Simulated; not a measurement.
# Phonons of TiInSi in the AlB2 type, part 2 of 3

Question: is the lattice of TiInSi in the AlB2 type stable, and if so, what are its coupling constant and resistivity?

DFT PBE, scalar-relativistic, plane waves, PAW; PAW set soft_1.

So far. Step 4 (Relaxation): The largest force is now zero by symmetry and the largest stress component 0.030 GPa. The relaxed cell has a = 4.724, c = 2.760 Å (conventional setting).

The structure was built from a prototype and need not be the compound's stable phase.

## Step 5: Relaxing tightly for phonons

No force is left; the cell is relaxed once more with another smearing and tight thresholds.

File input.yaml:

```yaml
crystal:
  lattice:
    - [4.7239024535, 0.0, 0.0]
    - [-2.3619512267, 4.0910195297, 0.0]
    - [0.0, 0.0, 2.7604651549]
  atoms:
    - { symbol: Ti, position: [0.0, 0.0, 0.0] }
    - { symbol: Si, position: [0.3333333333, 0.6666666667, 0.5] }
    - { symbol: In, position: [0.6666666667, 0.3333333333, 0.5] }
kpoints:
  mp_grid: { grid: [6, 6, 9] }
hamiltonian:
  xc: pbe
  pseudopotentials: { kind: paw, paw: { folder: soft_1 } }
scf:
  occupations: { method: methfessel_paxton, width: 0.2 }
output:
  forces: true
  stress: true
  eigenvalues: true
relax:
  adjacent_minimum: "off"
  f_tol: 0.001
  max_steps: 60
  cell: { stress_tol: 0.01 }
```

Run with:

```console
$ dft run input.yaml --threads 4 --pin off --max-ram 12288MiB --backend cpu --events-out ev --progress --plain --runs-dir out
```

Numbers of over 12 decimals in the logs are rounded to 6 here.

Log:

```text
[the first part of the log is left out]
  E_vxc        = -284.064315  (∫ρ·V_xc dr)
  E_paw        = -5762.800155  (= ΣΔE_a)
  E_vpaw       = -452.389074  (= ΣTr[D̂ρ^β])
  E_aug_tail   = 0.000112  (compensation charges beyond the density's cutoff)
  E_ewald      = -2408.440257
  E_smearing   = -0.002277  (= −TS)
  E_closure    = 0.000000  (closes the sum)
  Σ components = -8733.097769   (vs F -8733.097769, Δ=0.00e0)
[...]
--- Stress (GPa, compression-positive) ---
       -0.000153       0.000000      -0.000000
        0.000000      -0.000153       0.000000
       -0.000000       0.000000      -0.000581
  P = ⅓ Tr σ = -0.0003 GPa (-0.003 kbar)
--- Band table (eV; the first three rows and the last of 35) ---
[...]
--- Relaxed structure (4 steps of the walk, 4 accepted, 1 SCFs on fresh bases) ---
[...]
cell:  # Å, volume = 53.4407 Å³
    - [4.732713, -2.8921345255228765e-11, 0.0]
    - [-2.366356, 4.098649, 0.0]
    - [0.0, 0.0, 2.754995]
  atoms:
    - { symbol: Ti, position: [0, 0, 0.0] }
    - { symbol: Si, position: [0.333333, 0.666667, 0.5] }
    - { symbol: In, position: [0.666667, 0.333333, 0.5] }
```

Elapsed: 5.8 s, on 4 threads of Arm Neoverse V1, shared host; peak memory 0.4 GiB; 21 s of CPU time.

The steps of the relaxation:

```
step  energy less that of the first step (eV)  largest force component (eV/Å)  pressure (GPa)  volume (Å³)
   1                                   0.0000                          0.0000            0.13        53.35
   2                                  -0.0002                          0.0000           -0.11        53.50
   3                                  -0.0002                          0.0000            0.06        53.41
   4                                  -0.0003                          0.0000            0.00        53.44
   5                                  -0.0003                          0.0000            0.00        53.44
```

The log counts 1 steps on a newly chosen plane-wave basis, not all of them marked here; energy and pressure can jump at such steps.

```
conventional cell, symmetrised  before  after  change
                         a (Å)   4.724  4.733  +0.2 %
                         b (Å)   4.724  4.733  +0.2 %
                         c (Å)   2.760  2.755  -0.2 %
              volume (Å³/atom)   17.78  17.81  +0.2 %
```

Final coordinates:

```
Ti Si In
1.0
     4.73271    0.00000    0.00000
    -2.36636    4.09865    0.00000
     0.00000    0.00000    2.75500
Ti Si In
1 1 1
Direct
  0.00000 0.00000 0.00000
  0.33333 0.66667 0.50000
  0.66667 0.33333 0.50000
```

This step gave:

| Property | Result |
| --- | --- |
| pressure | -2.96e-4 GPa |
| volume per atom | 17.81 Å³/atom |

The largest force is now zero by symmetry and the largest stress component 5.8e-4 GPa, small enough for phonons.

## Step 6: Phonons by linear response: q 2×2×2, k 4×4×6

Before any scattering is computed, the phonons show whether the structure is a minimum.

File input.yaml:

```yaml
crystal:
  lattice:
    - [4.7327126712, 0.0, 0.0]
    - [-2.3663563356, 4.098649402, 0.0]
    - [0.0, 0.0, 2.7549952998]
  atoms:
    - { symbol: Ti, position: [0.0, 0.0, 0.0] }
    - { symbol: Si, position: [0.3333333333, 0.6666666667, 0.5] }
    - { symbol: In, position: [0.6666666667, 0.3333333333, 0.5] }
kpoints:
  mp_grid: { grid: [4, 4, 6] }
hamiltonian:
  xc: pbe
  pseudopotentials: { kind: paw, paw: { folder: soft_1 } }
scf:
  occupations: { method: methfessel_paxton, width: 0.2 }
output:
  eigenvalues: true
phonons:
  method: dfpt
  qmesh: [2, 2, 2]
  temperatures: { t_max: 1000, t_step: 50 }
  qpath:
    path:
      - [[0.0, 0.0, 0.0], [0.5, 0.0, 0.0], [0.33333333, 0.33333333, 0.0], [0.0, 0.0, 0.0], [0.0, 0.0, 0.5], [0.5, 0.0, 0.5], [0.33333333, 0.33333333, 0.5], [0.0, 0.0, 0.5]]
      - [[0.5, 0.0, 0.5], [0.5, 0.0, 0.0]]
      - [[0.33333333, 0.33333333, 0.5], [0.33333333, 0.33333333, 0.0]]
    npoints: 10
```

Log:

```text
[...]
Crystal: 3 atoms, lattice volume = 53.441 Å³
Basis set: ecut = 420 eV, 1023 PW (Γ), exchange–correlation on 64×64×40 points (8 copies of the dense FFT grid, shifted against one another)
Bands: 19, of which v1, the nominal top of the filled ones, is band 15 counted from 1 (14 counted from 0)
Symmetry: 12 space group operations
k-points: 16 of 96 (time reversal used)
[...]
SCF iter   1: F=—  HF=-8733.903291 eV  |F-HF|=—  |Δ(HF+E_count)|=         —  Δρ=5.38e-2  dr2=4.08e0  ethr=3.10e-3  ⟨swp⟩=5.1  Hψ=1355  notcnv=0
[...]
SCF iter  10: F=-8733.094410 eV  HF=-8733.094410 eV  |F-HF|=3.64e-12  |Δ(HF+E_count)|=  7.82e-11  S|Δr|=    0.00e0  Δρ=2.03e-7  dr2=7.53e-12  ethr=1.00e-12  ⟨swp⟩=4.4  Hψ=1437  notcnv=0
SCF 1 converged in 10 iterations: F = -8733.094410 eV  dr2 = 7.53e-12
[...]
phonons: the bands overlap, so this run is a metal and interpolates without the dipole-dipole term. If the crystal is really an insulator or semiconductor, its LO-TO splitting is missing
NSCF: frozen V_eff on 16 k-points
[...]
DFPT response loops at q = (0, 0, 0) (fractional): preconditioner auto → Kerker (q_TF=auto, 2.464 Å⁻¹) (partly filled bands, converged f_vac=0.000); β = 1.00, the filter's whole step (`scf.mixing.beta` (0.50) is not read by the response loops under this deck's `scf.mixing.preconditioner`; to damp them name `kerker` or `kerker_dos`, under which they read `scf.mixing.beta`, and type it under 1.00, their step now; both keys bind the ground state too); Broyden in place of MSR1
[...]
SCF converged after 10 iterations
Stability not checked: this state was not tested for a lower state beside it, because cold or Methfessel-Paxton smearing, or corrected tetrahedra, fill the levels in a way that the test cannot read (fill_not_monotonic; see scf.lower_state_search)
Free energy (F): -8733.094410 eV
[...]
Internal energy: -8733.084001 eV  (E = F + TS)
E sigma→0 (E₀):  -8733.091808 eV
Entropy (-TS):   -0.010409 eV (-3.470 meV/atom)
Fermi energy:    12.636566 eV
Step filling:    the computed levels leave a gap of 0.0758 eV = 0.4 smearing widths at the electron count; against every level under it full and every level over it empty, smearing changes F+E_penalty+E_count by -0.302 meV and its σ→0 estimate by +2.301 meV
[...]
--- Band table (eV; the first three rows and the last of 16) ---
  k-point 0: bands = [... 11 lower, 8.8945, 8.8945, 11.3850, 12.5707, 12.5707, 14.8638, 14.8638, 15.5326]
  k-point 1: bands = [... 11 lower, 9.4311, 9.4311, 11.9223, 12.2457, 12.2457, 15.2317, 15.2317, 15.4668]
  k-point 2: bands = [... 11 lower, 10.8817, 10.8817, 10.9010, 11.6561, 11.6561, 14.7565, 14.7565, 14.8228]
  k-point 15: bands = [... 11 lower, 8.5969, 10.0719, 10.4178, 13.0142, 13.4819, 13.6594, 14.4475, 14.4699]
--- Phonons (Γ-DFPT): 6 representative perturbations + reference (Σ response iterations 18) ---
  ASR residual: 1.322e-4 → 0.000e0 eV/Å²; symmetrization residual: 1.098e-5 eV/Å²
  ASR residual per site (eV/Å²): 3.93e-5 2.78e-5 1.32e-4
  Γ frequencies (cm⁻¹): 0.00 0.00 0.00 86.56 122.17 122.17 151.25 212.90 212.90
--- Phonons (arbitrary-q DFPT): 4 irreducible q on the 2×2×2 mesh ---
  q = [0.0000, 0.0000, 0.0000] (star 1, of the zone-centre solve; hermiticity 3.63e-6, symmetrization 2.61e-12): -0.00 0.00 0.00 86.56 122.17 122.17 151.25 212.90 212.90
  q = [0.0000, 0.0000, -0.5000] (star 1, 6 solved perturbations in 132 linear systems a pass and spin channel, the states on 28 of 96 k-point pairs; hermiticity 2.80e-7, symmetrization 4.38e-8): 55.82 84.77 84.77 195.90 195.90 197.03 228.17 243.91 243.91
  q = [0.0000, -0.5000, 0.0000] (star 3, 9 solved perturbations on 28 of 96 k-point pairs; hermiticity 1.52e-4, symmetrization 3.52e-5): -72.28 70.07 100.15 116.04 131.94 141.04 148.33 233.87 236.79
[...]
sum rule: each row above includes the acoustic sum rule's correction from the zone centre's row sums; it moved no ω² by more than (0.56 cm⁻¹)²
  mesh force constants: q→R imaginary residual 1.44e-17; ASR residual 1.322e-4 → 0.000e0 eV/Å²; symmetrization residual 4.441e-15 eV/Å²
  interpolated dispersion: 93 rows × 9 modes
  density of states and harmonic sums: on the 16×16×22 q-mesh, interpolated from the force constants of a 2×2×2 supercell (no non-analytic term)
  largest difference from the sums on the solved wave vectors: F 7.39e-2 eV, S 9.70e-5 and C_V 2.35e-5 eV/K
  zero-point energy: 0.079997 eV/cell   skipped modes (ω ≤ 0): 294, of them read as no rigid motion or as one in doubt: 291 (8.555e-1 modes/cell left out, lowest -100.52 cm⁻¹)   left out of the sums: 9.51e-2 of the cell's modes: C_V's classical limit lies that fraction below 3 k_B per atom; for a crystal, a wire or a layer, F and S can be off by more, and a phonons.interpolated_qmesh denser along its periods is the remedy for the sampling
```

It took 26 s on 4 threads; peak memory 0.51 GiB.

Numbers from this step:

```yaml
share_of_imaginary_modes_in_the_plain_interpolation_between_solved_wavevectors: 0.0945
highest_frequency_solved_or_plainly_interpolated: 262.3 cm⁻¹
```

Solved on the 2×2×2 mesh alone; all other wavevectors are interpolated. The phonon branches at the labelled points (cm⁻¹):

```
    point  branch 1  branch 2  branch 3  branch 4  branch 5  branch 6  branch 7  branch 8  branch 9
        Γ         0         0         0        87       122       122       151       213       213
        M       -72        70       100       116       132       141       148       234       237
        K        53        54        72       101       129       149       177       216       246
        Γ         0         0         0        87       122       122       151       213       213
        A        56        85        85       196       196       197       228       244       244
        L       -93        64        97       134       155       236       240       247       258
        H      -101        43       106       110       169       237       241       244       262
        A        56        85        85       196       196       197       228       244       244
jump to L       -93        64        97       134       155       236       240       247       258
        M       -72        70       100       116       132       141       148       234       237
jump to H      -101        43       106       110       169       237       241       244       262
        K        53        54        72       101       129       149       177       216       246
```

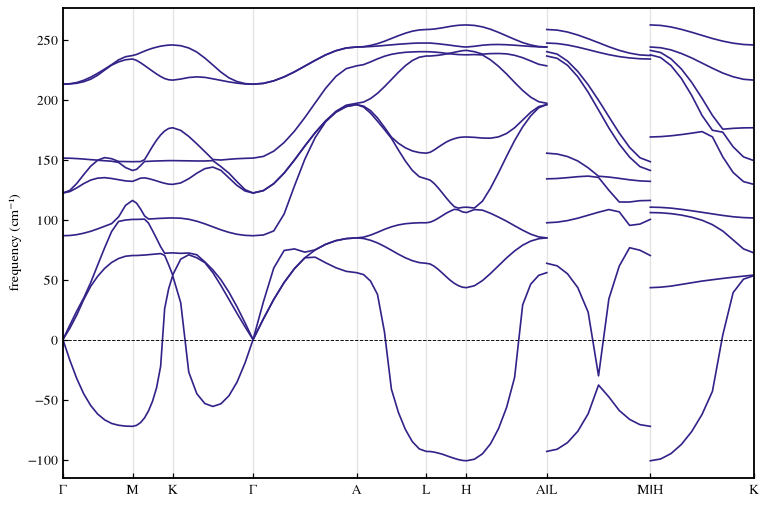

Phonon branches along the path.

Lowest modes at the softest wavevector of the mesh. The modes at q = (0.000, 0.500, 0.500) (shares of kinetic energy by element, %) (negative means imaginary):

```
mode  frequency (cm⁻¹)  Ti %  Si %  In %
   1             -93.2    25    74     1
   2              63.6     0    14    86
   3              97.4     2     4    94
   4             134.0   100     0     0
   5             155.4    54    24    21
   6             236.4    95     2     3
```

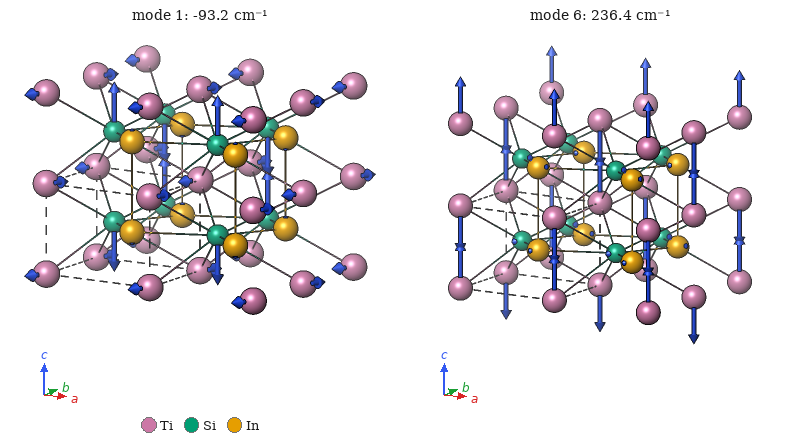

Displacement patterns of modes 1 and 6 at q = (0.000, 0.500, 0.500); arrows are exaggerated. Bonds to atoms that aren't drawn are left out. 2×2×2 cells are drawn. Some periodic images of atoms are drawn too.

Among the solved wavevectors the lowest mode, translations apart, is -93.2 cm⁻¹, imaginary.

## Step 7: Phonons by linear response: q 3×3×3, k 6×6×9

An imaginary mode on so few k-points may come from the sampling, so the phonons are repeated with another q and k mesh.

Edit input.yaml of step 6 so:

```diff
@@ -10,3 +10,3 @@
 kpoints:
-  mp_grid: { grid: [4, 4, 6] }
+  mp_grid: { grid: [6, 6, 9] }
 hamiltonian:
@@ -20,3 +20,3 @@
   method: dfpt
-  qmesh: [2, 2, 2]
+  qmesh: [3, 3, 3]
   temperatures: { t_max: 1000, t_step: 50 }
```

Log:

```text
[...]
Crystal: 3 atoms, lattice volume = 53.441 Å³
Basis set: ecut = 420 eV, 1023 PW (Γ), exchange–correlation on 64×64×40 points (8 copies of the dense FFT grid, shifted against one another)
Bands: 19, of which v1, the nominal top of the filled ones, is band 15 counted from 1 (14 counted from 0)
Symmetry: 12 space group operations
k-points: 35 of 324 (time reversal used)
[...]
SCF iter   1: F=—  HF=-8733.866509 eV  |F-HF|=—  |Δ(HF+E_count)|=         —  Δρ=5.39e-2  dr2=4.10e0  ethr=3.10e-3  ⟨swp⟩=5.0  Hψ=2958  notcnv=0
[...]
SCF iter  10: F=-8733.097769 eV  HF=-8733.097769 eV  |F-HF|=0.00e0  |Δ(HF+E_count)|=  1.82e-12  S|Δr|=    0.00e0  Δρ=9.89e-8  dr2=4.66e-12  ethr=1.00e-12  ⟨swp⟩=5.1  Hψ=2619  notcnv=0
SCF 1 converged in 10 iterations: F = -8733.097769 eV  dr2 = 4.66e-12
[...]
SCF converged after 10 iterations
[...]
Free energy (F): -8733.097769 eV
[...]
Internal energy: -8733.095492 eV  (E = F + TS)
E sigma→0 (E₀):  -8733.097200 eV
Entropy (-TS):   -0.002278 eV (-0.759 meV/atom)
Fermi energy:    12.564291 eV
[...]
--- Band table (eV; the first three rows and the last of 35) ---
  k-point 0: bands = [... 11 lower, 8.8941, 8.8941, 11.3556, 12.5666, 12.5666, 14.8348, 14.8348, 15.5038]
  k-point 1: bands = [... 11 lower, 9.1356, 9.1356, 11.6409, 12.4091, 12.4091, 15.0365, 15.0365, 15.5048]
  k-point 2: bands = [... 11 lower, 9.8286, 9.8286, 11.8989, 12.0249, 12.0249, 14.4994, 15.2041, 15.2041]
  k-point 34: bands = [... 11 lower, 9.0741, 10.2106, 10.3170, 13.1969, 13.2183, 13.8876, 14.0281, 14.2433]
[...]
ASR residual: 4.581e-5 → 0.000e0 eV/Å²; symmetrization residual: 1.215e-5 eV/Å²
  ASR residual per site (eV/Å²): 2.92e-5 3.14e-5 4.58e-5
  Γ frequencies (cm⁻¹): 0.00 0.00 0.00 92.03 141.41 141.41 146.01 204.41 204.41
--- Phonons (arbitrary-q DFPT): 6 irreducible q on the 3×3×3 mesh ---
[...]
interpolated dispersion: 93 rows × 9 modes
[...]
```

It took 2.1 min on 4 threads; peak memory 0.82 GiB; 8.2 min of CPU time.

Numbers from this step:

| Item | Value |
| --- | --- |
| share of imaginary modes in the plain interpolation between solved wavevectors | 0.0387 |
| highest frequency, solved or plainly interpolated | 260.7 cm⁻¹ |

Solved on the 3×3×3 mesh alone; all other wavevectors are interpolated. Phonon branches along the path, in cm⁻¹:

```
    point  branch 1  branch 2  branch 3  branch 4  branch 5  branch 6  branch 7  branch 8  branch 9
        Γ         0         0         0        92       141       141       146       204       204
        M       -64        70       102       111       141       148       150       231       238
        K         9        72        79       102       141       148       180       226       234
        Γ         0         0         0        92       141       141       146       204       204
        A        90        90       134       176       176       228       230       253       253
        L        61        72        97       125       167       232       240       247       253
        H        46        57       118       135       182       232       239       255       261
        A        90        90       134       176       176       228       230       253       253
jump to L        61        72        97       125       167       232       240       247       253
        M       -64        70       102       111       141       148       150       231       238
jump to H        46        57       118       135       182       232       239       255       261
        K         9        72        79       102       141       148       180       226       234
```

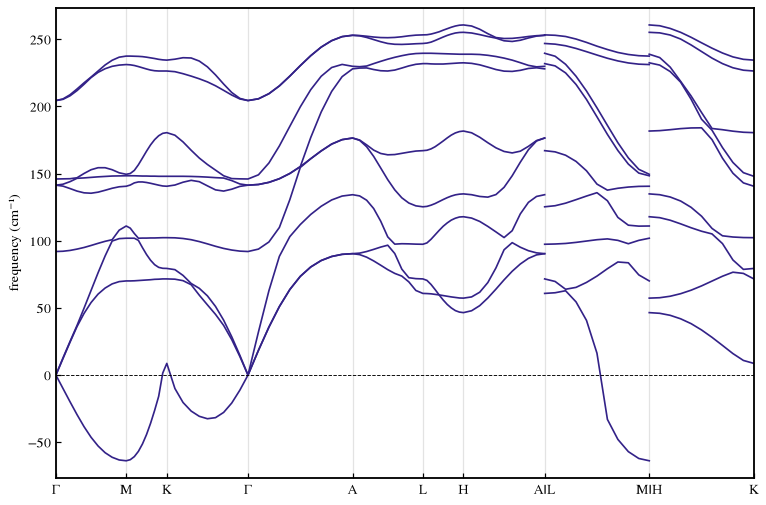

Phonon branches along the path.

Lowest modes at the softest wavevector of the mesh. The modes at q = (0.000, 0.333, 0.000) (shares of kinetic energy by element, %) (negative means imaginary):

```
mode  frequency (cm⁻¹)  Ti %  Si %  In %
   1             -56.3    28    12    60
   2              63.5     6     3    90
   3              84.6    25     7    68
   4              99.1     4    91     5
   5             137.1    66    23    11
   6             147.8    90     6     4
```

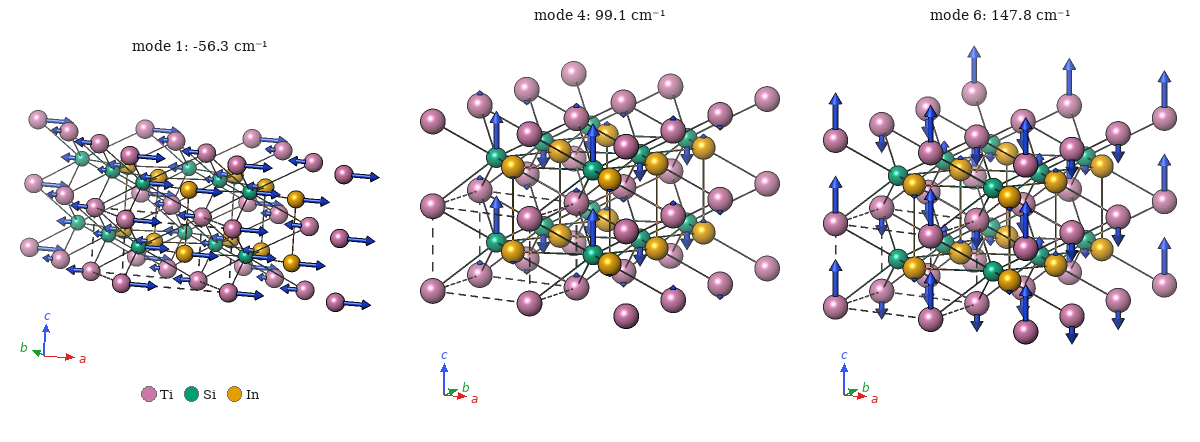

Displacement patterns of modes 1, 4 and 6 at q = (0.000, 0.333, 0.000); arrows are exaggerated. Bonds to atoms that aren't drawn are left out. 2×3×2 cells are drawn. Some periodic images of atoms are drawn too.

The modes has structure finer than the step of the table below, so its rows give means over 20 cm⁻¹, whole bins alone (the curve runs from -73.4 to 278 cm⁻¹). Peaks (cm⁻¹: height): In -24.8: 0.00698, 72.4: 0.0274, 101.1: 0.0323, 163.0: 0.0100, 235.9: 0.0233; Si 72.4: 0.0123, 101.1: 0.0347, 249.1: 0.0596; Ti 74.6: 0.0107, 149.7: 0.0453, 196.1: 0.0138, 227.1: 0.0241.

Phonopy on the run's constants, 13x13x21 mesh, Gaussian sigma 2.5 cm⁻¹. Table of modes by wavenumber; means over each step; values in 1/cm⁻¹/cell:

```
wavenumber (cm⁻¹)       In       Si       Ti
              -60  0.00169   3.5e-4   7.3e-4
              -40  0.00491  0.00110  0.00170
              -20  0.00413  0.00108  0.00106
                0  0.00143   3.7e-4   3.5e-4
               20  0.00381  0.00107   1.0e-3
               40  0.00909  0.00255  0.00255
               60   0.0161  0.00718  0.00643
               80   0.0206  0.00873  0.00746
              100   0.0248   0.0208  0.00515
              120  0.00902  0.00572  0.00545
              140  0.00792  0.00473   0.0334
              160  0.00891  0.00740   0.0348
              180  0.00525  0.00341   0.0167
              200  0.00460  0.00160   0.0103
              220   0.0109   0.0183   0.0165
              240   0.0151   0.0514  0.00586
              260  0.00171   0.0143   6.0e-4
```

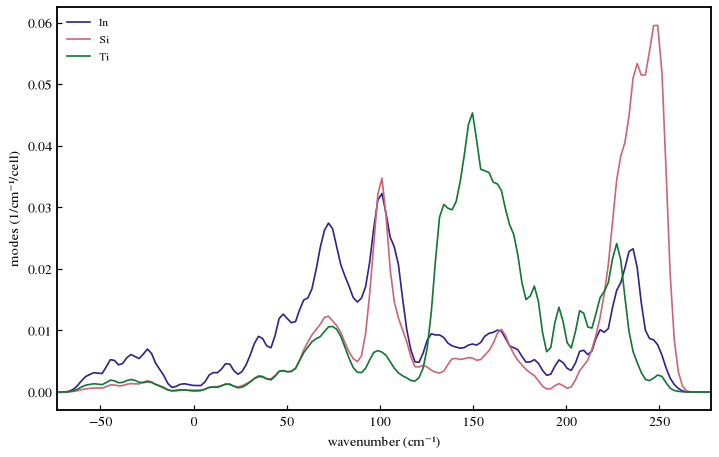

Modes, plotted against wavenumber.

No LO-TO term; unit eigenvectors of the mass-weighted matrix. Modes at Γ, with each element's share of the kinetic energy:

```
mode  frequency (cm⁻¹)  symmetry  Ti %  Si %  In %
   1               0.0   unnamed    25    15    60
   2               0.0   unnamed    25    15    60
   3               0.0   unnamed    25    15    60
   4              92.0      A2''     4    67    29
   5             141.4        E'    71    17    11
   6             141.4        E'    71    17    11
   7             146.0      A2''    71    18    11
   8             204.4        E'     4    68    28
   9             204.4        E'     4    68    28
```

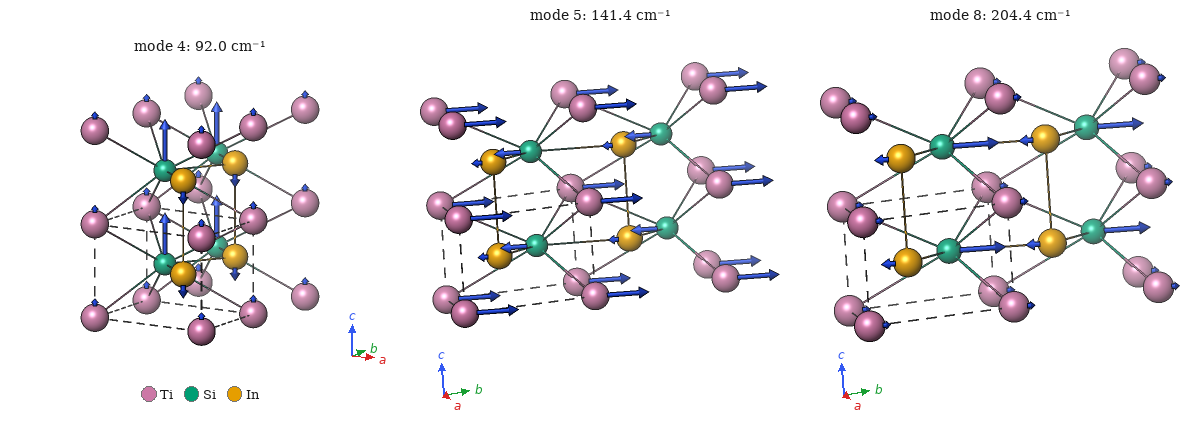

Displacement patterns of modes 4, 5 and 8 at Γ; arrows are exaggerated. Bonds to atoms that aren't drawn are left out. 1×2×2 cells are drawn. Some periodic images of atoms are drawn too.

Among the solved wavevectors the lowest mode, translations apart, is -56.3 cm⁻¹, imaginary.

(Continued in part 3 of 3.)

[Logs are printed without paths, hosts, clocks, repeated set-up lines and the standing remarks that a program may print on its own settings, such as how far it seeks lower states.]

[Hosts, paths, dates, database ids (printed as entryN), source tags and the programs' standing remarks are cut or masked in the printed files.]
